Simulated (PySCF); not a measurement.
# One shape, several levels: triplet CBr2ClF

We compute a comparison of 6 runs (UB3LYP/cc-pVDZ, UBHLYP/cc-pVDZ, UM06-2X/cc-pVDZ, UPBE0/cc-pVDZ, UB3LYP/6-31G*, USCS-MP2/cc-pVDZ) of triplet CBr2ClF. Input form: a Python script.

The calculation is run with PySCF 2.14.0.

13 further runs of the same task are left out: 9 that didn't finish, 4 set aside as unsound or not needed.

### 1 The structure to begin with

The species is CBr2ClF (5 atoms), meant as a triplet with charge 0. As SMILES of the parent species, `FC(Cl)(Br)Br`. The coordinates come from a PBE0-D4/def2-TZVP relaxation. That shape belongs to the parent species and isn't relaxed for this state.

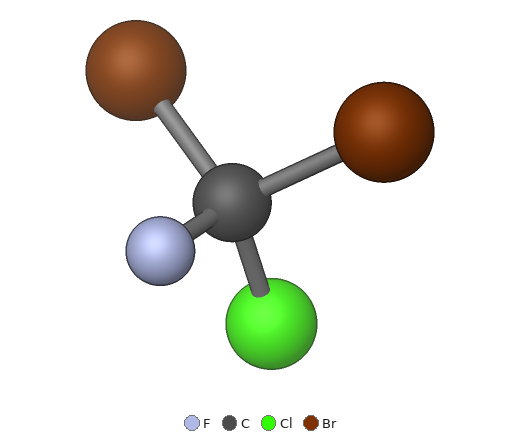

Viewed from a chosen angle; fluorine light blue, carbon dark grey, chlorine green, bromine brown.

### 2 The energy at UB3LYP/cc-pVDZ (run 1)

Input file calc.py:

```python
from pyscf import gto, dft

system = gto.M(
    atom=[
    ('F', (1.219400, -0.708600, 0.266600)),
    ('C', (0.074700, -0.067500, 0.041700)),
    ('Cl', (-0.943400, -0.212100, 1.460600)),
    ('Br', (-0.781900, -0.877000, -1.494500)),
    ('Br', (0.481200, 1.791500, -0.315900)),
],
    spin=2,
    max_memory=1860,
    basis='cc-pvdz',
    verbose=4,
)

ks = dft.UKS(system, xc='b3lyp')
ks.grids.level = 5
ks.conv_tol = 1e-10
ks.kernel()
if not ks.converged:
    ks = ks.newton().run(ks.mo_coeff, ks.mo_occ)

etot = ks.e_tot
print('E = %.10f Eh' % etot)
```

Launch:

```sh
$ OMP_NUM_THREADS=1 python calc.py
```

Log:

```text
PySCF version 2.14.0

[... 72 lines left out ...]
[... the frontier-level lines of each cycle are left out ...]
[... 23 lines left out ...]
[... 23 lines left out ...]
[... 23 lines left out ...]
[... 1 line left out ...]
cycle= 16 E= -5746.28505584651  delta_E= -6.3e-09  |g|= 1.26e-05  |ddm|= 0.000703


cycle= 17 E= -5746.28505584654  delta_E= -2.36e-11  |g|= 5.13e-06  |ddm|= 0.000107


Extra cycle  E= -5746.2850558466  delta_E= -6.37e-11  |g|= 5.63e-06  |ddm|= 4.53e-05
converged SCF energy = -5746.2850558466  <S^2> = 2.0040963  2S+1 = 3.0027296
E = -5746.2850558466 Eh
```

Wall time 42 s (1 thread of Intel Xeon Platinum 8488C (Sapphire Rapids), shared host); peak memory 0.58 GiB.

### 3 A single-point energy at UBHLYP/cc-pVDZ (run 2)

Input file job.py:

```python
from pyscf import gto, dft

molecule = gto.M(
    atom=[
    ('F', (1.219400, -0.708600, 0.266600)),
    ('C', (0.074700, -0.067500, 0.041700)),
    ('Cl', (-0.943400, -0.212100, 1.460600)),
    ('Br', (-0.781900, -0.877000, -1.494500)),
    ('Br', (0.481200, 1.791500, -0.315900)),
],
    charge=0,
    max_memory=1860,
    basis='cc-pvdz',
    spin=2,
    verbose=3,
)

ks = dft.UKS(molecule)
ks.xc = 'bhandhlyp'
ks.grids.level = 5
ks.conv_tol = 1e-10
ks.kernel()
if not ks.converged:
    ks = ks.newton().run(ks.mo_coeff, ks.mo_occ)

e_final = ks.e_tot
print('Final energy', e_final)
```

Launch:

```sh
$ OMP_NUM_THREADS=1 python job.py
```

Log:

```text
WARN: HOMO -0.0646717243408981 >= LUMO -0.331175260118011

WARN: HOMO -0.241835185132247 >= LUMO -0.251845127401883

WARN: HOMO -0.17126297341515 >= LUMO -0.222819772015561

WARN: HOMO -0.1783256887554 >= LUMO -0.217958594569517

WARN: HOMO -0.177739578926175 >= LUMO -0.216792342459423

WARN: HOMO -0.179254718608889 >= LUMO -0.215236445695325

WARN: HOMO -0.180012111121434 >= LUMO -0.214356134469141

WARN: HOMO -0.180296733647774 >= LUMO -0.214143220682218

WARN: HOMO -0.180355140756211 >= LUMO -0.213824483653124

WARN: HOMO -0.180529339183344 >= LUMO -0.213777117897377

WARN: HOMO -0.18060339762522 >= LUMO -0.213627029167082

WARN: HOMO -0.180600193310985 >= LUMO -0.213590672610254

WARN: HOMO -0.180714889906967 >= LUMO -0.213562495563139

WARN: HOMO -0.180713385257081 >= LUMO -0.213642728982162

WARN: HOMO -0.180709940369391 >= LUMO -0.213657006986327

WARN: HOMO -0.180710067243264 >= LUMO -0.213664140591096

WARN: HOMO -0.180707770908444 >= LUMO -0.213662404938356

WARN: HOMO -0.180703740932635 >= LUMO -0.213662436869001

WARN: HOMO -0.180703665940084 >= LUMO -0.213662384121404

WARN: HOMO -0.18070302820542 >= LUMO -0.213663432650598

WARN: HOMO -0.180702530267905 >= LUMO -0.213663761211705

WARN: HOMO -0.180702621198101 >= LUMO -0.213664117773474

WARN: HOMO -0.180702481025762 >= LUMO -0.213664235879907

WARN: HOMO -0.180702377971738 >= LUMO -0.213664193942351

WARN: HOMO -0.180702385104882 >= LUMO -0.213664319010396

WARN: HOMO -0.180702341526017 >= LUMO -0.213664260279448

WARN: HOMO -0.180702396470915 >= LUMO -0.213664285937481

WARN: HOMO -0.180702477752608 >= LUMO -0.213664252244811

WARN: HOMO -0.1807022860461 >= LUMO -0.213664165856795

WARN: HOMO -0.180702340501331 >= LUMO -0.213664249707181

WARN: HOMO -0.180702262876142 >= LUMO -0.213664243245917

WARN: HOMO -0.180702225425376 >= LUMO -0.213664281950236

converged SCF energy = -5746.12413689524  <S^2> = 2.0108818  2S+1 = 3.0072458
Final energy -5746.124136895243
```

Run time: 69 s. Hardware: 1 thread of Intel Xeon Platinum 8488C (Sapphire Rapids), shared host; peak memory 0.58 GiB.

Runs 3 to 5 aren't shown in full; the table further down has their settings and results.

### 4 A single-point energy at USCS-MP2/cc-pVDZ (run 6)

Input file calc.py:

```python
from pyscf import gto, mp

molecule = gto.Mole()
molecule.atom = '''
F        1.219400      -0.708600       0.266600
C        0.074700      -0.067500       0.041700
Cl      -0.943400      -0.212100       1.460600
Br      -0.781900      -0.877000      -1.494500
Br       0.481200       1.791500      -0.315900
'''
molecule.spin = 2
molecule.max_memory = 1860
molecule.basis = 'cc-pvdz'
molecule.verbose = 3
molecule.build()

mf = molecule.UHF()
mf.conv_tol = 1e-10
mf.kernel()
if not mf.converged:
    mf = mf.newton().run(mf.mo_coeff, mf.mo_occ)

pt = mp.MP2(mf, frozen=25).run()
e_final = mf.e_tot + 1.2 * pt.e_corr_os + pt.e_corr_ss / 3
print('Final energy', e_final)
```

Launch:

```sh
$ OMP_NUM_THREADS=1 python calc.py
```

Log:

```text
WARN: HOMO -0.0080517134781033 >= LUMO -0.351805630116166

converged SCF energy = -5741.35194982158  <S^2> = 2.0287371  2S+1 = 3.0190973
E(UMP2) = -5742.07387527414  E_corr = -0.721925452558016
E(SCS-UMP2) = -5742.0350252651  E_corr = -0.683075443518826
Final energy -5742.0350252651015
```

Run time: 6.3 s. Hardware: 1 thread of Intel Xeon Platinum 8488C (Sapphire Rapids), shared host; peak memory 0.3 GiB.

### 5 The series

| run | level | integration grid | frozen core orbitals | energy (Eh) | dipole moment (D) of the reference | HOMO energy (eV) | ⟨S²⟩ | wall time |
| --- | --- | --- | --- | --- | --- | --- | --- | --- |
| 1 | UB3LYP/cc-pVDZ | 5 | – | -5746.285056 | 0.52 | -3.64 | 2.004 | 42 s |
| 2 | UBHLYP/cc-pVDZ | 5 | – | -5746.124137 | 0.70 | -4.92 | 2.011 | 69 s |
| 3 | UM06-2X/cc-pVDZ | 5 | – | -5746.232258 | 0.66 | -4.85 | 2.006 | 2.2 min |
| 4 | UPBE0/cc-pVDZ | 5 | – | -5745.338981 | 0.59 | -3.93 | 2.006 | 44 s |
| 5 | UB3LYP/6-31G* (spherical functions) | 5 | – | -5745.687264 | 0.36 | -3.82 | 2.004 | 47 s |
| 6 | USCS-MP2/cc-pVDZ | – | 25 | -5742.035025 | 0.61 | -6.68 | 2.029 | 6.3 s |

### 6 Results

| quantity | value |
| --- | --- |
| run 6: total energy | -5742.03503 Eh |
| run 6: dipole moment (Hartree–Fock density) | 0.61 D |
| run 6: HOMO energy (Hartree–Fock orbitals) (highest over α and β) | -6.68 eV |
| run 6: LUMO energy (Hartree–Fock orbitals) (lowest over α and β) | -3.40 eV |
| run 6: correlation energy (25 core orbitals frozen) | -683.1 mEh |
| run 6: ⟨S²⟩ of the reference determinant | 2.029 |

In words: Over runs 1, 2, 3, 4, 5 the dipole moment (its size) runs from 0.36 D (UB3LYP/6-31G*) to 0.70 D (UBHLYP/cc-pVDZ). The two ends differ in method and basis. Totals of different functionals can't be ranked against each other. All runs together took 5.7 min, the longest 2.2 min.
